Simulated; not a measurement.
# RuAl/GaN/RuAl: point defects in the barrier, part 7 of 7

Wanted: T(E) and conductance of RuAl/GaN/RuAl with and without defects. Both electrodes are RuAl B2(001) sqrt2 x sqrt2; the barrier is GaN rock salt(001) sqrt2 x sqrt2 (non-polar). In the first transport cell, after relaxation, the nearest pair of electrode and barrier is Ru–N at 2.16 Å, along the normal, at the lower face and Ru–N at 2.16 Å, along the normal, at the upper one. The defect repeats every 4.2 Å in its plane, so the defects form a dense ordered sheet. All share a net of side 4.243 Å, which strains the lower electrode by +0.0 % and the barrier by -0.6 %, against typed lattice constants near PBE's. The first steps treat the bulk electrodes alone.

PBE DFT, plane waves, PAW files (the session's first sound run).

So far, transmission at the Fermi level (a spin, zone mean): step 4 (T(E) of the junction, 76 atoms, inserted clean, spin none) 0.0752; step 5 (conductance on a fine mesh, 76 atoms, inserted clean, spin none) 0.0449; step 10 (transmission over a wide range of energy, inserted Ga vacancy in the middle …) 0.0577.

The structure was built from a prototype and need not be the compound's stable phase.

## (13) A check of the settings

This step: PBE DFT, plane waves, PAW files; ballistic transmission by layer matching between semi-infinite leads; changed: output.transmission.e_range = [-0.1, 0.1], output.transmission.de = 0.1, output.transmission.kmesh = [2, 2].

System of this step: RuAl/GaN/RuAl. The cell holds 76 atoms: 32 Ru, 28 Al, 8 N and 8 Ga. Cell: a = 4.243 Å, b = 4.243 Å, c = 66.749 Å, α = 90.0°, β = 90.0°, γ = 90.0°. Regions: left electrode, 30 atoms (16 Ru and 14 Al); barrier, 16 atoms (8 N and 8 Ga); right electrode, 30 atoms (16 Ru and 14 Al). Vacuum lies along c.

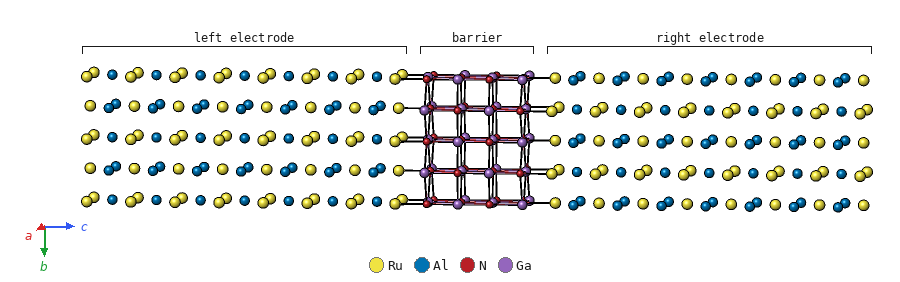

The cell of this step (ruthenium yellow, aluminium blue, nitrogen red, gallium purple). 1×2×1 cells are drawn. Some periodic images of atoms are drawn too.

This run repeats an earlier one, its twin (the spectrum run, 4 atomic planes between the electrodes, clean), with three settings changed (output.transmission.kmesh, output.transmission.e_range, output.transmission.de; files written aside). It is meant to test whether the mesh across the current is converged and what the energy window and step decide. Where the input is shown as a difference, that is against the step before, not the twin.

input.yaml reads:

```yaml
crystal:
  lattice:
    - [4.243, 0.0, 0.0]
    - [0.0, 4.243, 0.0]
    - [0.0, 0.0, 66.7493240138]
  atoms:
    - { symbol: Ru, position: [0.0, 0.0, 0.1048699759] }
    - { symbol: Ru, position: [0.5, 0.5, 0.1048699759] }
    - { symbol: Al, position: [0.5, 0.0, 0.1274051373] }
    - { symbol: Al, position: [0.0, 0.5, 0.1274051373] }
    - { symbol: Ru, position: [0.0, 0.0, 0.1499402987] }
    - { symbol: Ru, position: [0.5, 0.5, 0.1499402987] }
    - { symbol: Al, position: [0.5, 0.0, 0.1724754602] }
    - { symbol: Al, position: [0.0, 0.5, 0.1724754602] }
    - { symbol: Ru, position: [0.0, 0.0, 0.1950106216] }
    - { symbol: Ru, position: [0.5, 0.5, 0.1950106216] }
    - { symbol: Al, position: [0.5, 0.0, 0.217545783] }
    - { symbol: Al, position: [0.0, 0.5, 0.217545783] }
    - { symbol: Ru, position: [0.0, 0.0, 0.2400809445] }
    - { symbol: Ru, position: [0.5, 0.5, 0.2400809445] }
    - { symbol: Al, position: [0.5, 0.0, 0.2626161059] }
    - { symbol: Al, position: [0.0, 0.5, 0.2626161059] }
    - { symbol: Ru, position: [0.0, 0.0, 0.2851512673] }
    - { symbol: Ru, position: [0.5, 0.5, 0.2851512673] }
    - { symbol: Al, position: [0.5, 0.0, 0.3076864288] }
    - { symbol: Al, position: [0.0, 0.5, 0.3076864288] }
    - { symbol: Ru, position: [0.0, 0.0, 0.3302215902] }
    - { symbol: Ru, position: [0.5, 0.5, 0.3302215902] }
    - { symbol: Al, position: [0.5, 0.0, 0.3527567516] }
    - { symbol: Al, position: [0.0, 0.5, 0.3527567516] }
    - { symbol: Ru, position: [0.0, 0.0, 0.375291913] }
    - { symbol: Ru, position: [0.5, 0.5, 0.375291913] }
    - { symbol: Al, position: [0.5, 0.0, 0.3978270745] }
    - { symbol: Al, position: [0.0, 0.5, 0.3978270745] }
    - { symbol: Ru, position: [0.0, 0.0, 0.4199184931] }
    - { symbol: Ru, position: [0.5, 0.5, 0.4199184931] }
    - { symbol: "N", position: [0.0, 0.0, 0.4522237771] }
    - { symbol: "N", position: [0.5, 0.5, 0.4522237771] }
    - { symbol: Ga, position: [0.5, 0.0, 0.4500384808] }
    - { symbol: Ga, position: [0.0, 0.5, 0.4500384808] }
    - { symbol: "N", position: [0.5, 0.0, 0.4837160816] }
    - { symbol: "N", position: [0.0, 0.5, 0.4837160816] }
    - { symbol: Ga, position: [0.0, 0.0, 0.484039896] }
    - { symbol: Ga, position: [0.5, 0.5, 0.484039896] }
    - { symbol: "N", position: [0.0, 0.0, 0.51628378] }
    - { symbol: "N", position: [0.5, 0.5, 0.51628378] }
    - { symbol: Ga, position: [0.5, 0.0, 0.5159599491] }
    - { symbol: Ga, position: [0.0, 0.5, 0.5159599491] }
    - { symbol: "N", position: [0.5, 0.0, 0.547776104] }
    - { symbol: "N", position: [0.0, 0.5, 0.547776104] }
    - { symbol: Ga, position: [0.0, 0.0, 0.5499613732] }
    - { symbol: Ga, position: [0.5, 0.5, 0.5499613732] }
    - { symbol: Ru, position: [0.5, 0.0, 0.5800814549] }
    - { symbol: Ru, position: [0.0, 0.5, 0.5800814549] }
    - { symbol: Al, position: [0.0, 0.0, 0.6021729255] }
    - { symbol: Al, position: [0.5, 0.5, 0.6021729255] }
    - { symbol: Ru, position: [0.5, 0.0, 0.624708087] }
    - { symbol: Ru, position: [0.0, 0.5, 0.624708087] }
    - { symbol: Al, position: [0.0, 0.0, 0.6472432484] }
    - { symbol: Al, position: [0.5, 0.5, 0.6472432484] }
    - { symbol: Ru, position: [0.5, 0.0, 0.6697784098] }
    - { symbol: Ru, position: [0.0, 0.5, 0.6697784098] }
    - { symbol: Al, position: [0.0, 0.0, 0.6923135712] }
    - { symbol: Al, position: [0.5, 0.5, 0.6923135712] }
    - { symbol: Ru, position: [0.5, 0.0, 0.7148487327] }
    - { symbol: Ru, position: [0.0, 0.5, 0.7148487327] }
    - { symbol: Al, position: [0.0, 0.0, 0.7373838941] }
    - { symbol: Al, position: [0.5, 0.5, 0.7373838941] }
    - { symbol: Ru, position: [0.5, 0.0, 0.7599190555] }
    - { symbol: Ru, position: [0.0, 0.5, 0.7599190555] }
    - { symbol: Al, position: [0.0, 0.0, 0.782454217] }
    - { symbol: Al, position: [0.5, 0.5, 0.782454217] }
    - { symbol: Ru, position: [0.5, 0.0, 0.8049893784] }
    - { symbol: Ru, position: [0.0, 0.5, 0.8049893784] }
    - { symbol: Al, position: [0.0, 0.0, 0.8275245398] }
    - { symbol: Al, position: [0.5, 0.5, 0.8275245398] }
    - { symbol: Ru, position: [0.5, 0.0, 0.8500597013] }
    - { symbol: Ru, position: [0.0, 0.5, 0.8500597013] }
    - { symbol: Al, position: [0.0, 0.0, 0.8725948627] }
    - { symbol: Al, position: [0.5, 0.5, 0.8725948627] }
    - { symbol: Ru, position: [0.5, 0.0, 0.8951300241] }
    - { symbol: Ru, position: [0.0, 0.5, 0.8951300241] }
kpoints:
  mp_grid: { grid: [6, 6, 1] }
scf:
  occupations: { method: fermi_dirac, width: 0.1 }
  max_iter: 150
hamiltonian:
  xc: pbe
output:
  transmission:
    kmesh: [2, 2]
    e_range: [-0.1, 0.1]
    de: 0.1
    leads: [[12, 16], [60, 64]]
  dos: { projected: true, e_range: [-6, 5], de: 0.05 }
  write_potential: true
  write_density: true
  volumetric_format: npy
```

Command:

```
$ dft run input.yaml --threads 8 --pin off --max-ram 40960MiB --backend cuda --events-out ev --progress --plain --runs-dir out
```

Log:

```text
[...]
SCF 1 converged in 9 iterations: F = -236528.010516 eV  dr2 = 7.65e-8
[...]
SCF converged after 9 iterations
[...]
--- Transmission ---
  basis      : 161 plane waves across, 62 finite elements along
  points     : 3, standing for a mesh of 2 x 2
  on the GPU : 3 of these points
[...]
channels       : 2.750000e0 a spin
[...]
channels       : 2.750000e0 a spin
[...]
junction   : crystal 0 to crystal 1, 17.48 to 49.17 Å
    transmission   : 1.611904e-3 a spin
[...]
```

It took 5.2 s on 1 × NVIDIA GB200 with 8 threads of Arm Neoverse V2, shared host; peak memory 4.8 GiB; 15 s of CPU time.

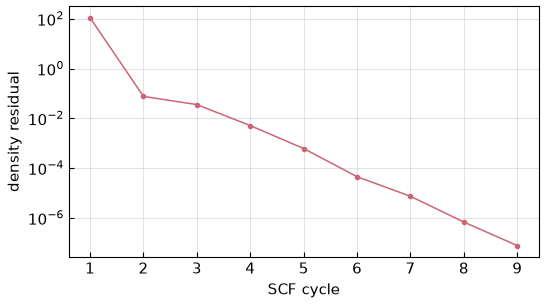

Residual by cycle in this run.

The run finished with changed settings (output.transmission.e_range = [-0.1, 0.1], output.transmission.de = 0.1 and output.transmission.kmesh = [2, 2]); it serves as a test.

The transmission at the Fermi level, both spins, is 0.00322 against 0.150 in the twin: a change of -98 %, at 0.13 times the CPU time.

The two runs compared:

```csv
quantity,this run,sound run,difference
"transmission at the Fermi level (a spin, zone mean)",0.0016119,0.075228,-0.0736
channels of the lower lead,2.75,2.9219,-0.172
channels of the upper lead,2.75,2.9219,-0.172
```

The two runs differ clearly in the transmission at the Fermi level (a spin, zone mean): 0.00161 against 0.0752.

## (14) Summary of results

```yaml
conductance_clean: 2.3e13 S/m²
conductance_mn_on_ga_in_the_middle: 3.5e13 S/m²
conductance_ga_vacancy_in_the_middle: 3.3e13 S/m²
```

With Mn on Ga in the middle the conductance is 1.5 times that of the clean junction, a change inside the error estimates. With Ga vacancy in the middle the conductance is 1.4 times that of the clean junction, a change inside the error estimates. The program's largest error estimate on these conductances is 176 %, from the leads' potential steps, in the run that gave 2.3e13 S/m², so that value may be off by a large factor, and what is derived from it shares the doubt. No spin-orbit coupling, phonons, disorder or image charges enter; the interfaces are ordered, one cell wide and lattice-matched by strain. Semilocal gaps are too small, which can bring a band edge of the barrier nearer to the Fermi level than it is. One defect in so small a cell is a dense ordered array, not an isolated defect.

[Logs are printed without paths, hosts, clocks, repeated set-up lines and the standing remarks that a program may print on its own settings, such as how far it seeks lower states.]

[Hosts, paths, dates, database ids (printed as entryN), source tags and the programs' standing remarks are cut or masked in the printed files.]
